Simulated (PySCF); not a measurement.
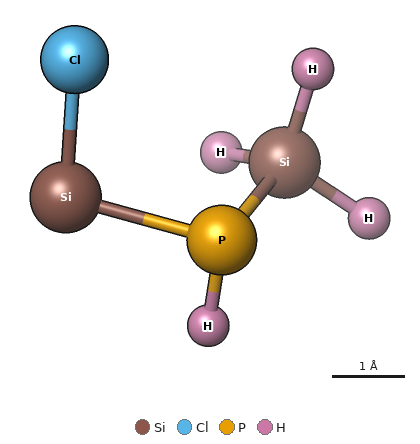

**Figure 1.** The starting structure (ball-and-stick view, seen at a tilt). Bond lengths as drawn: Cl–Si 2.04 Å, H–P 1.38 Å, H–Si 1.46 to 1.48 Å and P–Si 2.20 to 2.27 Å.

# Run report: Si$_{2}$PH$_{4}$Cl, geometry relaxation

- system: Si$_{2}$PH$_{4}$Cl, SMILES [SiH3]P[Si]Cl
- method: PBE0-D3(BJ)/def2-SVP geometry optimisation, gas phase (PySCF 2.14.0)

## Input file
```
{"job": {"xc": "PBE0", "basis": "def2-SVP", "d3": "d3bj", "grid": 2, "kind": "geom", "shake": 0.01}, "charge": 0, "multiplicity": 1}
Si     2.276694     0.377301    -0.447366
Cl     2.687542    -1.074340     0.919797
P      0.355115     1.211396     0.436512
Si    -1.079280    -0.388892    -0.011390
H      0.076214     1.993193    -0.667506
H     -0.820782    -1.095304    -1.261793
H     -2.401602     0.267236    -0.105107
H     -1.047824    -1.319143     1.108953
```

The first line tells a small driver script what to run in PySCF; the rest is the geometry in Å.

Run on 1 CPU thread, shared host.

Run as:
```bash
OMP_NUM_THREADS=1 python <driver script> task.json out
```

## Log
```
step   0  E = -1382.00338050  max force = 0.020058
step   1  E = -1382.00859858  max force = 0.005243
step   2  E = -1382.00927040  max force = 0.002575
step   3  E = -1382.00942465  max force = 0.001388
step   4  E = -1382.00948374  max force = 0.001762
step   5  E = -1382.00954280  max force = 0.001212
step   6  E = -1382.00957960  max force = 0.000827
step   7  E = -1382.00959878  max force = 0.000381
step   8  E = -1382.00960458  max force = 0.000184
optimisation converged
```

## Trajectory as extended XYZ (Å, eV, eV/Å), 9 frames, from step=0 to step=8
```
8
Properties=species:S:1:pos:R:3:forces:R:3 step=0 energy=-37606.22747
Si    2.2767    0.3773   -0.4474   -0.1479   0.9013  -0.8108
Cl    2.6875   -1.0743    0.9198    0.1094  -0.8901   0.7846
P     0.3551    1.2114    0.4365    0.8316   0.0696   1.0314
Si   -1.0793   -0.3889   -0.0114   -0.3852   0.1047   0.0217
H     0.0762    1.9932   -0.6675   -0.2434   0.6308  -0.8861
H    -0.8208   -1.0953   -1.2618    0.1174  -0.3996  -0.5939
H    -2.4016    0.2672   -0.1051   -0.2729   0.0625  -0.0204
H    -1.0478   -1.3191    1.1090   -0.0091  -0.4793   0.4735
8
Properties=species:S:1:pos:R:3:forces:R:3 step=1 energy=-37606.36946
Si    2.2611    0.4237   -0.4882    0.0587  -0.2348   0.2696
Cl    2.5185   -1.1659    0.9095   -0.1068   0.2440  -0.2624
P     0.3823    1.3000    0.4347    0.1219   0.2449  -0.1640
Si   -1.0345   -0.3946    0.0164   -0.1820  -0.1539  -0.0093
H     0.0562    2.0920   -0.7227    0.0104  -0.1152   0.1658
H    -0.7566   -1.1367   -1.2517    0.0365   0.0035  -0.0163
H    -2.3996    0.2057   -0.0800    0.0248  -0.0100  -0.0119
H    -0.9799   -1.3516    1.1549    0.0365   0.0214   0.0286
8
Properties=species:S:1:pos:R:3:forces:R:3 step=2 energy=-37606.38774
Si    2.2672    0.4604   -0.4560   -0.0005  -0.1066   0.1324
Cl    2.3726   -1.2240    0.8271    0.0102   0.0792  -0.1076
P     0.3755    1.3372    0.4322    0.0573   0.0771  -0.0924
Si   -1.0092   -0.3980    0.0277   -0.0730  -0.1020   0.0157
H     0.0520    2.1100   -0.7281   -0.0103   0.0131   0.0512
H    -0.6868   -1.1586   -1.2199    0.0172   0.0139   0.0067
H    -2.3848    0.1675   -0.1029    0.0009  -0.0010  -0.0103
H    -0.9391   -1.3221    1.1928   -0.0017   0.0264   0.0043
8
Properties=species:S:1:pos:R:3:forces:R:3 step=3 energy=-37606.39194
Si    2.2770    0.4848   -0.4240    0.0019   0.0222   0.0097
Cl    2.3155   -1.2691    0.7513    0.0206   0.0026  -0.0027
P     0.3673    1.3567    0.4306    0.0123  -0.0714  -0.0188
Si   -1.0023   -0.4027    0.0363   -0.0096   0.0007   0.0026
H     0.0515    2.1342   -0.7241   -0.0038   0.0320  -0.0053
H    -0.6399   -1.1821   -1.1879    0.0003   0.0037   0.0121
H    -2.3805    0.1445   -0.1353   -0.0057  -0.0006  -0.0040
H    -0.9412   -1.2940    1.2260   -0.0160   0.0108   0.0064
8
Properties=species:S:1:pos:R:3:forces:R:3 step=4 energy=-37606.39354
Si    2.2871    0.4969   -0.4182    0.0004   0.0488  -0.0080
Cl    2.3405   -1.2684    0.7356   -0.0040  -0.0124   0.0142
P     0.3661    1.3496    0.4312    0.0098  -0.0906  -0.0142
Si   -1.0103   -0.4066    0.0364    0.0109   0.0352   0.0010
H     0.0536    2.1376   -0.7171   -0.0083   0.0217  -0.0078
H    -0.6411   -1.1944   -1.1797    0.0010  -0.0045   0.0091
H    -2.3848    0.1456   -0.1492   -0.0010  -0.0001  -0.0015
H    -0.9637   -1.2880    1.2339   -0.0086   0.0018   0.0072
8
Properties=species:S:1:pos:R:3:forces:R:3 step=5 energy=-37606.39515
Si    2.3051    0.5227   -0.4061   -0.0028   0.0623  -0.0183
Cl    2.3594   -1.2684    0.7040   -0.0100  -0.0404   0.0312
P     0.3650    1.3371    0.4312    0.0073  -0.0575  -0.0332
Si   -1.0181   -0.4133    0.0369    0.0195   0.0454   0.0059
H     0.0555    2.1434   -0.7060   -0.0154   0.0039   0.0098
H    -0.6376   -1.2186   -1.1629    0.0023  -0.0110   0.0030
H    -2.3864    0.1461   -0.1727    0.0023   0.0024   0.0000
H    -0.9957   -1.2767    1.2485   -0.0032  -0.0052   0.0017
8
Properties=species:S:1:pos:R:3:forces:R:3 step=6 energy=-37606.39615
Si    2.3218    0.5458   -0.3941    0.0003   0.0426  -0.0142
Cl    2.3704   -1.2684    0.6798   -0.0105  -0.0359   0.0258
P     0.3649    1.3257    0.4282    0.0083  -0.0149  -0.0338
Si   -1.0222   -0.4186    0.0367    0.0109   0.0234   0.0104
H     0.0517    2.1481   -0.6965   -0.0142  -0.0035   0.0159
H    -0.6341   -1.2415   -1.1482    0.0030  -0.0083   0.0001
H    -2.3843    0.1482   -0.1924    0.0027   0.0035  -0.0011
H    -1.0208   -1.2669    1.2594   -0.0005  -0.0068  -0.0030
8
Properties=species:S:1:pos:R:3:forces:R:3 step=7 energy=-37606.39668
Si    2.3336    0.5605   -0.3850    0.0028   0.0143  -0.0055
Cl    2.3699   -1.2697    0.6660   -0.0068  -0.0160   0.0128
P     0.3656    1.3196    0.4231    0.0088   0.0087  -0.0196
Si   -1.0225   -0.4219    0.0367   -0.0005  -0.0004   0.0080
H     0.0453    2.1525   -0.6909   -0.0087  -0.0027   0.0104
H    -0.6296   -1.2574   -1.1376    0.0024  -0.0026  -0.0008
H    -2.3803    0.1499   -0.2054    0.0018   0.0025  -0.0019
H    -1.0348   -1.2611    1.2660    0.0003  -0.0038  -0.0034
8
Properties=species:S:1:pos:R:3:forces:R:3 step=8 energy=-37606.39683
Si    2.3381    0.5636   -0.3818    0.0022  -0.0018   0.0008
Cl    2.3635   -1.2708    0.6656   -0.0027  -0.0004   0.0032
P     0.3669    1.3189    0.4189    0.0061   0.0095  -0.0059
Si   -1.0209   -0.4229    0.0367   -0.0042  -0.0083   0.0030
H     0.0407    2.1553   -0.6902   -0.0029  -0.0005   0.0028
H    -0.6266   -1.2623   -1.1344    0.0011   0.0006  -0.0008
H    -2.3773    0.1507   -0.2093    0.0006   0.0009  -0.0017
H    -1.0370   -1.2600    1.2673   -0.0001   0.0001  -0.0013
```

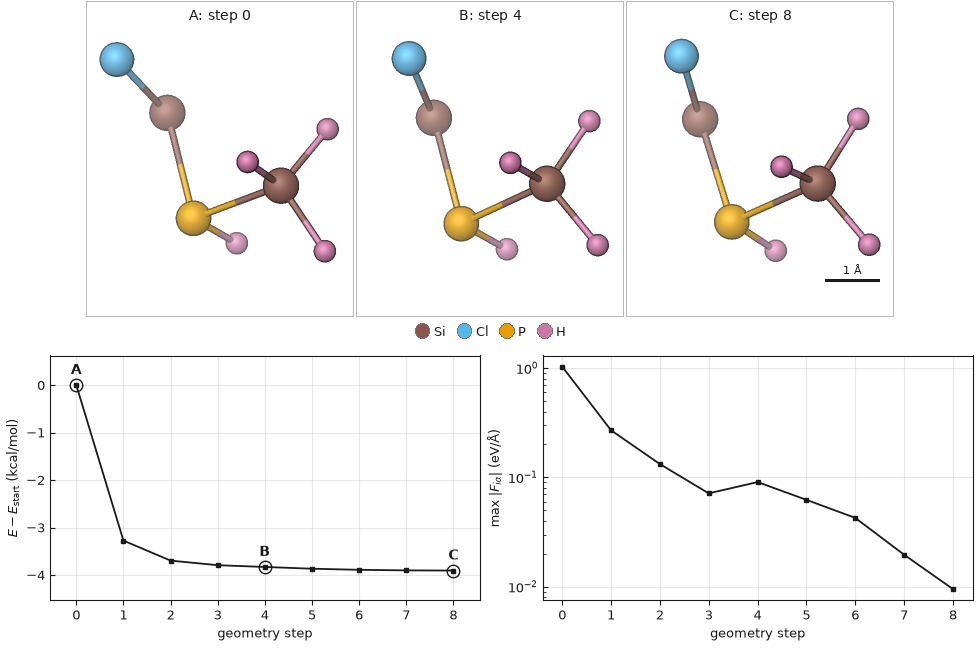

**Figure 2.** Frames of the relaxation (ball-and-stick view, seen at a tilt) above the curves, on which the letters mark them (steps are counted from 0).

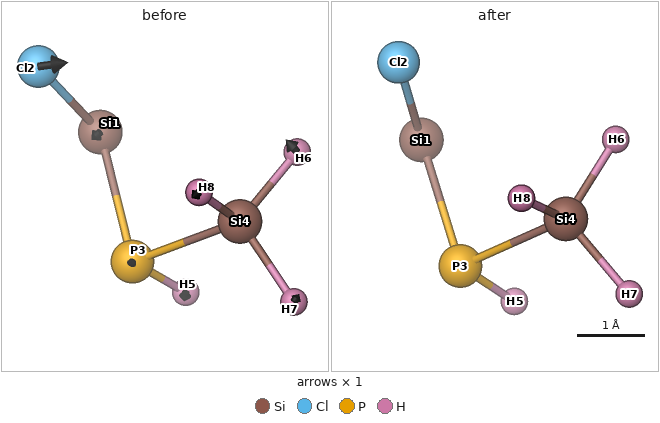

**Figure 3.** Before (left) and after (right) the relaxation, at one scale (ball-and-stick view, seen at a tilt). The black arrows give the displacements, at true length. Cl2 moves most after the best rigid fit: 0.48 Å. Largest moves by element: Cl 0.48 Å, H 0.27 Å, Si 0.20 Å, P 0.10 Å. Distances before and after: Si1–Cl2 2.036 → 2.112 Å, P3–Si4 2.195 → 2.260 Å, P3–H5 1.381 → 1.427 Å, Si4–H6 1.459 → 1.494 Å. Among the angles that change: Si4–P3–H5 96.8° → 100.4°, Si1–P3–H5 93.9° → 96.9°, Cl2–Si1–P3 99.8° → 97.2°. The energy falls by 3.91 kcal/mol in 8 geometry steps. Largest force component: 1 eV/Å at the start, 0.0095 eV/Å at the end. (Atoms are counted from 1 in the order of the input.)

## Results in brief

- outcome: converged
- total energy: −1382.009605 hartree
- dipole moment: 1.36 D
- point group: C1
- wall time: 34 s
- peak memory: 0.46 GiB

Hardware used: one thread of Arm Neoverse V1. The machine was shared with other jobs.
